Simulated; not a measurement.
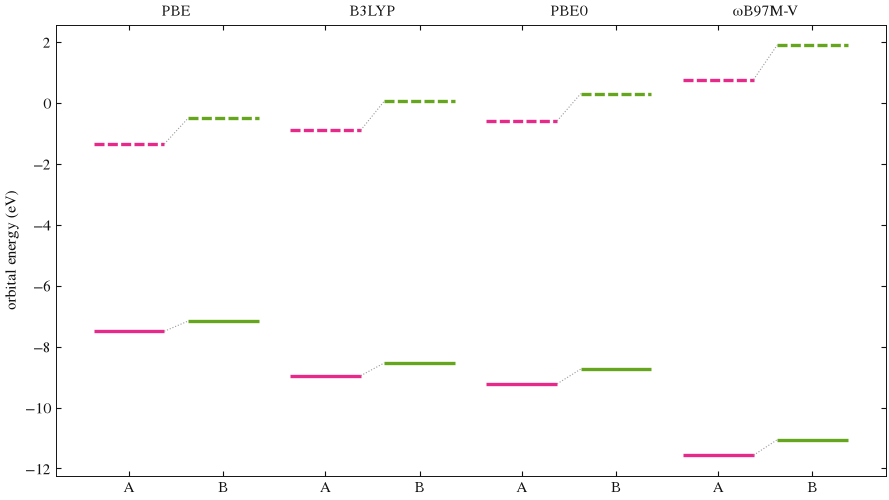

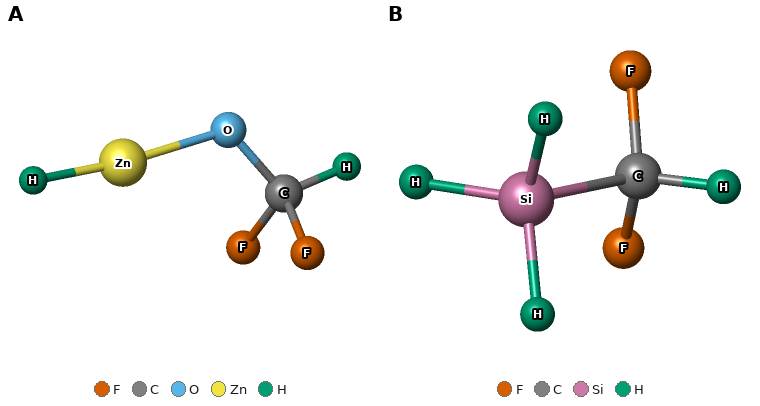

One change: A, CH₂F₂OZn (SMILES FC(F)[O][ZnH]), becomes B, CH₄F₂Si (SMILES FC(F)[SiH3]). ZnHO (bound through O) on C is replaced by SiH₃. HOMO (solid) and LUMO (dashed) computed in def2-TZVPP at PBE0-D4/def2-TZVP geometries, both minima by their frequencies, gas phase. Empty levels above zero depend strongly on the basis.

Q: What does the change do to HOMO and LUMO?

A: PBE: the HOMO rises by 0.33 eV, the LUMO rises by 0.84 eV, and the separation goes from 6.15 to 6.65 eV. B3LYP: the HOMO rises by 0.42 eV, the LUMO rises by 0.96 eV, and the separation goes from 8.06 to 8.59 eV. PBE0: the HOMO rises by 0.48 eV, the LUMO rises by 0.89 eV, and the separation goes from 8.63 to 9.04 eV. ωB97M-V: the HOMO rises by 0.51 eV, the LUMO rises by 1.13 eV, and the separation goes from 12.33 to 12.95 eV.

Q: Do the functionals agree on the effect?

A: They agree on the direction for both levels; the HOMO shift lies between 0.33 and 0.51 eV and the LUMO shift between 0.84 and 1.13 eV, while the separations themselves differ by up to 6.3 eV between functionals.

Note: one conformer of each flexible molecule.
